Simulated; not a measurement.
# Molecular dynamics of Si$_{2}$H$_{5}$Cl (part 1 of 5)

- system: Si$_{2}$H$_{5}$Cl
- method: RKS B3LYP-D4/def2-SVPD

It belongs to a series of runs on one base structure; here: dynamics from the highest image of the converged band.

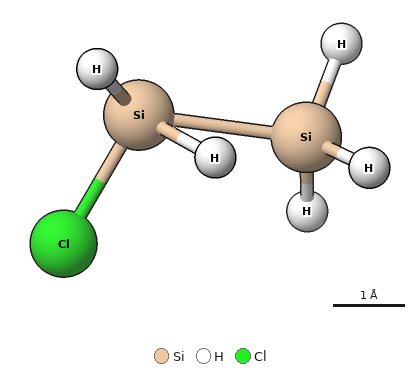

**Figure 1.** The structure as given in the input (ball-and-stick view, seen at a tilt). Bond lengths as drawn: Cl–Si 2.13 Å, H–Si 1.48 to 1.67 Å and Si–Si 2.40 Å.

Input file:
```yaml
crystal:
  periodic: [false, false, false]
  atoms:
    - { symbol: Si, position_ang: [-0.420653, 0.098556, 0.221086] }
    - { symbol: Si, position_ang: [1.079441, -0.023871, 2.091369] }
    - { symbol: H, position_ang: [0.327534, -0.840963, 3.084753] }
    - { symbol: H, position_ang: [2.474416, -0.561169, 2.067348] }
    - { symbol: H, position_ang: [1.137139, 1.424711, 2.410647] }
    - { symbol: H, position_ang: [1.185202, -0.343315, 0.305212] }
    - { symbol: Cl, position_ang: [-0.086806, 1.835176, -0.962732] }
    - { symbol: H, position_ang: [-0.48957, -1.042426, -0.746885] }
basis:
  gaussian: { orbitals: def2-SVPD }
hamiltonian:
  xc: b3lyp
  dispersion: d4
md:
  timestep: 0.5
  n_steps: 200
  ensemble: nve
  temperature: 100.0
  initial_velocities: maxwell_boltzmann
  seed: 7949
```

Machine: 4 threads of Arm Neoverse V2, 24 GiB of memory available, shared host.

Launch command:
```bash
dft run input.yaml --threads 4 --pin off --max-ram 5120MiB --backend cpu --events-out ev --progress --plain --runs-dir out
```

The program's output:
```
Engine: dft, aarch64-unknown-linux-gnu
Functional definition: B3LYP
  parameter a0 = 0.2
  parameter ax = 0.72
  parameter ac = 0.81
  exchange = (1 - a0 - ax)*slater_x + ax*b88_x + a0*exact_x
  correlation = (1 - ac)*vwn_rpa_c + ac*lyp_c
1150 factors; integrals over basis functions are off by at most 4.7e-4 eV
mean field evaluation 1: about -28350.6819 eV, gradient 1.3e1 eV
mean field evaluation 2: about -28350.8446 eV, gradient 1.2e1 eV
mean field evaluation 4: about -28351.2838 eV, gradient 5.6e-1 eV
mean field evaluation 8: about -28351.2858 eV, gradient 1.1e-2 eV
mean field -28351.28578102 eV, -1041.8905352607 hartree, gradient 2.7e-5 eV, S^2 0.000000; 0 other end points of the search recorded, 0 dependent functions left out
the calculation of the forces begins
reference -28351.28606687 eV, -1041.8905457656 hartree; 25, 25 occupied and 90, 90 virtual orbitals, 1150 factors
md step     0: t =     0.00 fs  T =   100.0 K  F+E_penalty+E_count = -28351.57843937 eV  E_kin = 0.077556 eV  conserved = -28351.50088337 eV  (25 SCF iters)
these checks for a lower state are left out or cut short: starts, cluster_reference, orbital_swaps, neighbouring_geometries, increment
1150 factors; integrals over basis functions are off by at most 4.6e-4 eV
mean field evaluation 16: about -28351.2835 eV, gradient 9.4e-4 eV
mean field -28351.28407110 eV, -1041.8904724224 hartree, gradient 3.5e-5 eV, S^2 0.000000; 0 other end points of the search recorded, 0 dependent functions left out
the calculation of the forces begins
reference -28351.28435709 eV, -1041.8904829324 hartree; 25, 25 occupied and 90, 90 virtual orbitals, 1150 factors
md step     1: t =     0.50 fs  T =    98.3 K  F+E_penalty+E_count = -28351.57713667 eV  E_kin = 0.076267 eV  conserved = -28351.50087013 eV  (25 SCF iters)
[... from here on the SCF iterations and repeated set-up lines of each step are left out, up to the last step ...]
md step     2: t =     1.00 fs  T =    93.5 K  F+E_penalty+E_count = -28351.57333125 eV  E_kin = 0.072499 eV  conserved = -28351.50083247 eV  (25 SCF iters)
md step     3: t =     1.50 fs  T =    86.2 K  F+E_penalty+E_count = -28351.56762144 eV  E_kin = 0.066845 eV  conserved = -28351.50077676 eV  (26 SCF iters)
md step     4: t =     2.00 fs  T =    77.6 K  F+E_penalty+E_count = -28351.56089816 eV  E_kin = 0.060187 eV  conserved = -28351.50071093 eV  (26 SCF iters)
md step     5: t =     2.50 fs  T =    69.1 K  F+E_penalty+E_count = -28351.55420341 eV  E_kin = 0.053556 eV  conserved = -28351.50064734 eV  (26 SCF iters)
md step     6: t =     3.00 fs  T =    61.8 K  F+E_penalty+E_count = -28351.54854833 eV  E_kin = 0.047952 eV  conserved = -28351.50059637 eV  (26 SCF iters)
md step     7: t =     3.50 fs  T =    57.0 K  F+E_penalty+E_count = -28351.54473889 eV  E_kin = 0.044171 eV  conserved = -28351.50056749 eV  (26 SCF iters)
md step     8: t =     4.00 fs  T =    55.0 K  F+E_penalty+E_count = -28351.54323219 eV  E_kin = 0.042667 eV  conserved = -28351.50056532 eV  (26 SCF iters)
md step     9: t =     4.50 fs  T =    56.1 K  F+E_penalty+E_count = -28351.54406278 eV  E_kin = 0.043473 eV  conserved = -28351.50058970 eV  (26 SCF iters)
md step    10: t =     5.00 fs  T =    59.6 K  F+E_penalty+E_count = -28351.54684988 eV  E_kin = 0.046215 eV  conserved = -28351.50063444 eV  (26 SCF iters)
md step    11: t =     5.50 fs  T =    64.7 K  F+E_penalty+E_count = -28351.55088709 eV  E_kin = 0.050197 eV  conserved = -28351.50069046 eV  (26 SCF iters)
md step    12: t =     6.00 fs  T =    70.3 K  F+E_penalty+E_count = -28351.55528614 eV  E_kin = 0.054539 eV  conserved = -28351.50074720 eV  (26 SCF iters)
md step    13: t =     6.50 fs  T =    75.2 K  F+E_penalty+E_count = -28351.55914375 eV  E_kin = 0.058350 eV  conserved = -28351.50079409 eV  (25 SCF iters)
md step    14: t =     7.00 fs  T =    78.5 K  F+E_penalty+E_count = -28351.56170075 eV  E_kin = 0.060877 eV  conserved = -28351.50082423 eV  (26 SCF iters)
md step    15: t =     7.50 fs  T =    79.5 K  F+E_penalty+E_count = -28351.56246190 eV  E_kin = 0.061628 eV  conserved = -28351.50083375 eV  (26 SCF iters)
md step    16: t =     8.00 fs  T =    77.9 K  F+E_penalty+E_count = -28351.56126662 eV  E_kin = 0.060445 eV  conserved = -28351.50082134 eV  (25 SCF iters)
md step    17: t =     8.50 fs  T =    74.2 K  F+E_penalty+E_count = -28351.55830701 eV  E_kin = 0.057518 eV  conserved = -28351.50078877 eV  (25 SCF iters)
md step    18: t =     9.00 fs  T =    68.8 K  F+E_penalty+E_count = -28351.55409443 eV  E_kin = 0.053353 eV  conserved = -28351.50074153 eV  (25 SCF iters)
md step    19: t =     9.50 fs  T =    62.8 K  F+E_penalty+E_count = -28351.54937722 eV  E_kin = 0.048691 eV  conserved = -28351.50068641 eV  (25 SCF iters)
md step    20: t =    10.00 fs  T =    57.2 K  F+E_penalty+E_count = -28351.54502613 eV  E_kin = 0.044394 eV  conserved = -28351.50063243 eV  (26 SCF iters)
md step    21: t =    10.50 fs  T =    53.3 K  F+E_penalty+E_count = -28351.54189455 eV  E_kin = 0.041306 eV  conserved = -28351.50058846 eV  (25 SCF iters)
md step    22: t =    11.00 fs  T =    51.7 K  F+E_penalty+E_count = -28351.54067752 eV  E_kin = 0.040116 eV  conserved = -28351.50056184 eV  (23 SCF iters)
md step    23: t =    11.50 fs  T =    53.2 K  F+E_penalty+E_count = -28351.54179260 eV  E_kin = 0.041235 eV  conserved = -28351.50055790 eV  (24 SCF iters)
md step    24: t =    12.00 fs  T =    57.7 K  F+E_penalty+E_count = -28351.54530234 eV  E_kin = 0.044725 eV  conserved = -28351.50057750 eV  (25 SCF iters)
md step    25: t =    12.50 fs  T =    64.8 K  F+E_penalty+E_count = -28351.55089947 eV  E_kin = 0.050282 eV  conserved = -28351.50061776 eV  (25 SCF iters)
md step    26: t =    13.00 fs  T =    73.9 K  F+E_penalty+E_count = -28351.55795485 eV  E_kin = 0.057283 eV  conserved = -28351.50067182 eV  (26 SCF iters)
md step    27: t =    13.50 fs  T =    83.7 K  F+E_penalty+E_count = -28351.56562204 eV  E_kin = 0.064891 eV  conserved = -28351.50073076 eV  (25 SCF iters)
md step    28: t =    14.00 fs  T =    93.1 K  F+E_penalty+E_count = -28351.57297656 eV  E_kin = 0.072191 eV  conserved = -28351.50078543 eV  (26 SCF iters)
md step    29: t =    14.50 fs  T =   101.0 K  F+E_penalty+E_count = -28351.57916404 eV  E_kin = 0.078337 eV  conserved = -28351.50082724 eV  (25 SCF iters)
md step    30: t =    15.00 fs  T =   106.6 K  F+E_penalty+E_count = -28351.58353489 eV  E_kin = 0.082685 eV  conserved = -28351.50084961 eV  (24 SCF iters)
md step    31: t =    15.50 fs  T =   109.5 K  F+E_penalty+E_count = -28351.58574663 eV  E_kin = 0.084897 eV  conserved = -28351.50084962 eV  (25 SCF iters)
md step    32: t =    16.00 fs  T =   109.6 K  F+E_penalty+E_count = -28351.58581766 eV  E_kin = 0.084991 eV  conserved = -28351.50082678 eV  (25 SCF iters)
md step    33: t =    16.50 fs  T =   107.5 K  F+E_penalty+E_count = -28351.58413198 eV  E_kin = 0.083347 eV  conserved = -28351.50078509 eV  (25 SCF iters)
md step    34: t =    17.00 fs  T =   104.0 K  F+E_penalty+E_count = -28351.58138343 eV  E_kin = 0.080654 eV  conserved = -28351.50072913 eV  (24 SCF iters)
md step    35: t =    17.50 fs  T =   100.3 K  F+E_penalty+E_count = -28351.57847765 eV  E_kin = 0.077809 eV  conserved = -28351.50066882 eV  (25 SCF iters)
md step    36: t =    18.00 fs  T =    97.7 K  F+E_penalty+E_count = -28351.57638390 eV  E_kin = 0.075770 eV  conserved = -28351.50061424 eV  (24 SCF iters)
md step    37: t =    18.50 fs  T =    97.2 K  F+E_penalty+E_count = -28351.57597315 eV  E_kin = 0.075397 eV  conserved = -28351.50057590 eV  (25 SCF iters)
md step    38: t =    19.00 fs  T =    99.7 K  F+E_penalty+E_count = -28351.57786030 eV  E_kin = 0.077299 eV  conserved = -28351.50056084 eV  (26 SCF iters)
md step    39: t =    19.50 fs  T =   105.4 K  F+E_penalty+E_count = -28351.58228999 eV  E_kin = 0.081718 eV  conserved = -28351.50057228 eV  (26 SCF iters)
md step    40: t =    20.00 fs  T =   114.1 K  F+E_penalty+E_count = -28351.58908713 eV  E_kin = 0.088479 eV  conserved = -28351.50060830 eV  (25 SCF iters)
md step    41: t =    20.50 fs  T =   125.1 K  F+E_penalty+E_count = -28351.59768690 eV  E_kin = 0.097025 eV  conserved = -28351.50066222 eV  (24 SCF iters)
md step    42: t =    21.00 fs  T =   137.3 K  F+E_penalty+E_count = -28351.60723811 eV  E_kin = 0.106514 eV  conserved = -28351.50072460 eV  (24 SCF iters)
md step    43: t =    21.50 fs  T =   149.5 K  F+E_penalty+E_count = -28351.61675486 eV  E_kin = 0.115971 eV  conserved = -28351.50078383 eV  (24 SCF iters)
md step    44: t =    22.00 fs  T =   160.5 K  F+E_penalty+E_count = -28351.62529068 eV  E_kin = 0.124460 eV  conserved = -28351.50083110 eV  (24 SCF iters)
md step    45: t =    22.50 fs  T =   169.2 K  F+E_penalty+E_count = -28351.63209244 eV  E_kin = 0.131234 eV  conserved = -28351.50085850 eV  (24 SCF iters)
md step    46: t =    23.00 fs  T =   175.2 K  F+E_penalty+E_count = -28351.63672042 eV  E_kin = 0.135858 eV  conserved = -28351.50086215 eV  (24 SCF iters)
md step    47: t =    23.50 fs  T =   178.3 K  F+E_penalty+E_count = -28351.63911116 eV  E_kin = 0.138269 eV  conserved = -28351.50084243 eV  (24 SCF iters)
md step    48: t =    24.00 fs  T =   178.9 K  F+E_penalty+E_count = -28351.63957728 eV  E_kin = 0.138775 eV  conserved = -28351.50080210 eV  (24 SCF iters)
md step    49: t =    24.50 fs  T =   177.9 K  F+E_penalty+E_count = -28351.63875202 eV  E_kin = 0.138003 eV  conserved = -28351.50074874 eV  (25 SCF iters)
md step    50: t =    25.00 fs  T =   176.4 K  F+E_penalty+E_count = -28351.63747687 eV  E_kin = 0.136786 eV  conserved = -28351.50069125 eV  (24 SCF iters)
md step    51: t =    25.50 fs  T =   175.4 K  F+E_penalty+E_count = -28351.63665820 eV  E_kin = 0.136019 eV  conserved = -28351.50063961 eV  (24 SCF iters)
md step    52: t =    26.00 fs  T =   176.0 K  F+E_penalty+E_count = -28351.63711046 eV  E_kin = 0.136508 eV  conserved = -28351.50060232 eV  (25 SCF iters)
md step    53: t =    26.50 fs  T =   179.0 K  F+E_penalty+E_count = -28351.63941851 eV  E_kin = 0.138833 eV  conserved = -28351.50058590 eV  (24 SCF iters)
md step    54: t =    27.00 fs  T =   184.7 K  F+E_penalty+E_count = -28351.64384115 eV  E_kin = 0.143249 eV  conserved = -28351.50059229 eV  (24 SCF iters)
md step    55: t =    27.50 fs  T =   193.0 K  F+E_penalty+E_count = -28351.65027922 eV  E_kin = 0.149660 eV  conserved = -28351.50061918 eV  (24 SCF iters)
md step    56: t =    28.00 fs  T =   203.3 K  F+E_penalty+E_count = -28351.65830940 eV  E_kin = 0.157649 eV  conserved = -28351.50066083 eV  (24 SCF iters)
md step    57: t =    28.50 fs  T =   214.8 K  F+E_penalty+E_count = -28351.66727334 eV  E_kin = 0.166564 eV  conserved = -28351.50070978 eV  (24 SCF iters)
md step    58: t =    29.00 fs  T =   226.5 K  F+E_penalty+E_count = -28351.67639850 eV  E_kin = 0.175641 eV  conserved = -28351.50075743 eV  (24 SCF iters)
md step    59: t =    29.50 fs  T =   237.4 K  F+E_penalty+E_count = -28351.68492863 eV  E_kin = 0.184132 eV  conserved = -28351.50079670 eV  (24 SCF iters)
md step    60: t =    30.00 fs  T =   246.8 K  F+E_penalty+E_count = -28351.69223821 eV  E_kin = 0.191416 eV  conserved = -28351.50082229 eV  (24 SCF iters)
md step    61: t =    30.50 fs  T =   254.1 K  F+E_penalty+E_count = -28351.69791928 eV  E_kin = 0.197088 eV  conserved = -28351.50083098 eV  (25 SCF iters)
md step    62: t =    31.00 fs  T =   259.2 K  F+E_penalty+E_count = -28351.70183301 eV  E_kin = 0.201012 eV  conserved = -28351.50082130 eV  (24 SCF iters)
md step    63: t =    31.50 fs  T =   262.2 K  F+E_penalty+E_count = -28351.70412744 eV  E_kin = 0.203332 eV  conserved = -28351.50079562 eV  (25 SCF iters, 3 dispersion substeps)
md step    64: t =    32.00 fs  T =   263.6 K  F+E_penalty+E_count = -28351.70521302 eV  E_kin = 0.204456 eV  conserved = -28351.50075747 eV  (24 SCF iters, 3 dispersion substeps)
md step    65: t =    32.50 fs  T =   264.3 K  F+E_penalty+E_count = -28351.70570375 eV  E_kin = 0.204992 eV  conserved = -28351.50071166 eV  (24 SCF iters, 3 dispersion substeps)
md step    66: t =    33.00 fs  T =   265.2 K  F+E_penalty+E_count = -28351.70632506 eV  E_kin = 0.205659 eV  conserved = -28351.50066656 eV  (24 SCF iters, 3 dispersion substeps)
md step    67: t =    33.50 fs  T =   267.1 K  F+E_penalty+E_count = -28351.70778854 eV  E_kin = 0.207158 eV  conserved = -28351.50063067 eV  (25 SCF iters, 3 dispersion substeps)
md step    68: t =    34.00 fs  T =   270.8 K  F+E_penalty+E_count = -28351.71065836 eV  E_kin = 0.210047 eV  conserved = -28351.50061185 eV  (24 SCF iters, 3 dispersion substeps)
md step    69: t =    34.50 fs  T =   276.7 K  F+E_penalty+E_count = -28351.71523064 eV  E_kin = 0.214616 eV  conserved = -28351.50061506 eV  (24 SCF iters, 3 dispersion substeps)
md step    70: t =    35.00 fs  T =   284.7 K  F+E_penalty+E_count = -28351.72145678 eV  E_kin = 0.220816 eV  conserved = -28351.50064115 eV  (25 SCF iters, 3 dispersion substeps)
md step    71: t =    35.50 fs  T =   294.3 K  F+E_penalty+E_count = -28351.72893345 eV  E_kin = 0.228248 eV  conserved = -28351.50068587 eV  (25 SCF iters, 3 dispersion substeps)
md step    72: t =    36.00 fs  T =   304.6 K  F+E_penalty+E_count = -28351.73696877 eV  E_kin = 0.236229 eV  conserved = -28351.50074025 eV  (25 SCF iters, 3 dispersion substeps)
md step    73: t =    36.50 fs  T =   314.5 K  F+E_penalty+E_count = -28351.74471671 eV  E_kin = 0.243922 eV  conserved = -28351.50079471 eV  (25 SCF iters, 3 dispersion substeps)
md step    74: t =    37.00 fs  T =   323.0 K  F+E_penalty+E_count = -28351.75134234 eV  E_kin = 0.250505 eV  conserved = -28351.50083726 eV  (25 SCF iters, 3 dispersion substeps)
md step    75: t =    37.50 fs  T =   329.2 K  F+E_penalty+E_count = -28351.75619495 eV  E_kin = 0.255335 eV  conserved = -28351.50085960 eV  (25 SCF iters, 3 dispersion substeps)
md step    76: t =    38.00 fs  T =   332.8 K  F+E_penalty+E_count = -28351.75893980 eV  E_kin = 0.258083 eV  conserved = -28351.50085709 eV  (25 SCF iters, 3 dispersion substeps)
md step    77: t =    38.50 fs  T =   333.7 K  F+E_penalty+E_count = -28351.75962925 eV  E_kin = 0.258799 eV  conserved = -28351.50083021 eV  (25 SCF iters, 3 dispersion substeps)
md step    78: t =    39.00 fs  T =   332.6 K  F+E_penalty+E_count = -28351.75869765 eV  E_kin = 0.257913 eV  conserved = -28351.50078441 eV  (25 SCF iters, 3 dispersion substeps)
md step    79: t =    39.50 fs  T =   330.3 K  F+E_penalty+E_count = -28351.75688096 eV  E_kin = 0.256154 eV  conserved = -28351.50072745 eV  (25 SCF iters, 3 dispersion substeps)
md step    80: t =    40.00 fs  T =   328.0 K  F+E_penalty+E_count = -28351.75508267 eV  E_kin = 0.254412 eV  conserved = -28351.50067035 eV  (25 SCF iters, 3 dispersion substeps)
md step    81: t =    40.50 fs  T =   327.0 K  F+E_penalty+E_count = -28351.75420501 eV  E_kin = 0.253581 eV  conserved = -28351.50062387 eV  (25 SCF iters, 3 dispersion substeps)
md step    82: t =    41.00 fs  T =   328.0 K  F+E_penalty+E_count = -28351.75498419 eV  E_kin = 0.254388 eV  conserved = -28351.50059586 eV  (26 SCF iters, 3 dispersion substeps)
md step    83: t =    41.50 fs  T =   331.7 K  F+E_penalty+E_count = -28351.75786382 eV  E_kin = 0.257273 eV  conserved = -28351.50059061 eV  (25 SCF iters, 3 dispersion substeps)
md step    84: t =    42.00 fs  T =   338.2 K  F+E_penalty+E_count = -28351.76292845 eV  E_kin = 0.262321 eV  conserved = -28351.50060756 eV  (25 SCF iters, 3 dispersion substeps)
md step    85: t =    42.50 fs  T =   347.2 K  F+E_penalty+E_count = -28351.76990953 eV  E_kin = 0.269267 eV  conserved = -28351.50064232 eV  (25 SCF iters, 3 dispersion substeps)
md step    86: t =    43.00 fs  T =   357.9 K  F+E_penalty+E_count = -28351.77825409 eV  E_kin = 0.277566 eV  conserved = -28351.50068782 eV  (24 SCF iters, 3 dispersion substeps)
md step    87: t =    43.50 fs  T =   369.4 K  F+E_penalty+E_count = -28351.78723523 eV  E_kin = 0.286499 eV  conserved = -28351.50073621 eV  (25 SCF iters, 3 dispersion substeps)
md step    88: t =    44.00 fs  T =   380.8 K  F+E_penalty+E_count = -28351.79607699 eV  E_kin = 0.295297 eV  conserved = -28351.50078042 eV  (24 SCF iters, 3 dispersion substeps)
md step    89: t =    44.50 fs  T =   391.0 K  F+E_penalty+E_count = -28351.80406928 eV  E_kin = 0.303254 eV  conserved = -28351.50081479 eV  (25 SCF iters, 3 dispersion substeps)
md step    90: t =    45.00 fs  T =   399.5 K  F+E_penalty+E_count = -28351.81065913 eV  E_kin = 0.309823 eV  conserved = -28351.50083582 eV  (25 SCF iters, 3 dispersion substeps)
md step    91: t =    45.50 fs  T =   405.7 K  F+E_penalty+E_count = -28351.81551105 eV  E_kin = 0.314670 eV  conserved = -28351.50084087 eV  (25 SCF iters, 3 dispersion substeps)
md step    92: t =    46.00 fs  T =   409.7 K  F+E_penalty+E_count = -28351.81854290 eV  E_kin = 0.317713 eV  conserved = -28351.50083009 eV  (25 SCF iters, 3 dispersion substeps)
md step    93: t =    46.50 fs  T =   411.5 K  F+E_penalty+E_count = -28351.81993322 eV  E_kin = 0.319128 eV  conserved = -28351.50080496 eV  (25 SCF iters, 3 dispersion substeps)
md step    94: t =    47.00 fs  T =   411.7 K  F+E_penalty+E_count = -28351.82010295 eV  E_kin = 0.319336 eV  conserved = -28351.50076678 eV  (25 SCF iters, 3 dispersion substeps)
md step    95: t =    47.50 fs  T =   411.3 K  F+E_penalty+E_count = -28351.81967361 eV  E_kin = 0.318953 eV  conserved = -28351.50072076 eV  (25 SCF iters, 3 dispersion substeps)
md step    96: t =    48.00 fs  T =   410.9 K  F+E_penalty+E_count = -28351.81938508 eV  E_kin = 0.318711 eV  conserved = -28351.50067376 eV  (25 SCF iters, 3 dispersion substeps)
md step    97: t =    48.50 fs  T =   411.8 K  F+E_penalty+E_count = -28351.81998284 eV  E_kin = 0.319348 eV  conserved = -28351.50063434 eV  (25 SCF iters, 3 dispersion substeps)
md step    98: t =    49.00 fs  T =   414.5 K  F+E_penalty+E_count = -28351.82208205 eV  E_kin = 0.321471 eV  conserved = -28351.50061118 eV  (25 SCF iters, 3 dispersion substeps)
md step    99: t =    49.50 fs  T =   419.6 K  F+E_penalty+E_count = -28351.82603414 eV  E_kin = 0.325424 eV  conserved = -28351.50061060 eV  (25 SCF iters, 3 dispersion substeps)
md step   100: t =    50.00 fs  T =   427.0 K  F+E_penalty+E_count = -28351.83183066 eV  E_kin = 0.331195 eV  conserved = -28351.50063522 eV  (25 SCF iters, 3 dispersion substeps)
md step   101: t =    50.50 fs  T =   436.3 K  F+E_penalty+E_count = -28351.83907242 eV  E_kin = 0.338391 eV  conserved = -28351.50068115 eV  (25 SCF iters, 3 dispersion substeps)
md step   102: t =    51.00 fs  T =   446.5 K  F+E_penalty+E_count = -28351.84702648 eV  E_kin = 0.346287 eV  conserved = -28351.50073956 eV  (25 SCF iters, 3 dispersion substeps)
md step   103: t =    51.50 fs  T =   456.4 K  F+E_penalty+E_count = -28351.85476235 eV  E_kin = 0.353963 eV  conserved = -28351.50079945 eV  (26 SCF iters, 3 dispersion substeps)
md step   104: t =    52.00 fs  T =   464.8 K  F+E_penalty+E_count = -28351.86133526 eV  E_kin = 0.360488 eV  conserved = -28351.50084760 eV  (25 SCF iters, 3 dispersion substeps)
md step   105: t =    52.50 fs  T =   470.8 K  F+E_penalty+E_count = -28351.86598285 eV  E_kin = 0.365109 eV  conserved = -28351.50087435 eV  (25 SCF iters, 3 dispersion substeps)
md step   106: t =    53.00 fs  T =   473.7 K  F+E_penalty+E_count = -28351.86827938 eV  E_kin = 0.367405 eV  conserved = -28351.50087416 eV  (25 SCF iters, 3 dispersion substeps)
md step   107: t =    53.50 fs  T =   473.7 K  F+E_penalty+E_count = -28351.86821980 eV  E_kin = 0.367372 eV  conserved = -28351.50084777 eV  (25 SCF iters, 3 dispersion substeps)
md step   108: t =    54.00 fs  T =   471.2 K  F+E_penalty+E_count = -28351.86621195 eV  E_kin = 0.365411 eV  conserved = -28351.50080059 eV  (25 SCF iters, 3 dispersion substeps)
md step   109: t =    54.50 fs  T =   467.1 K  F+E_penalty+E_count = -28351.86298685 eV  E_kin = 0.362244 eV  conserved = -28351.50074315 eV  (25 SCF iters, 3 dispersion substeps)
md step   110: t =    55.00 fs  T =   462.6 K  F+E_penalty+E_count = -28351.85944273 eV  E_kin = 0.358756 eV  conserved = -28351.50068624 eV  (25 SCF iters, 3 dispersion substeps)
```

The B3LYP-D4/def2-SVPD dynamics run behind this (8 atoms in its input) needed 3.9 min of wall time on 4 threads of Arm Neoverse V2. The machine was shared, so the time is rough. The program was a development build.
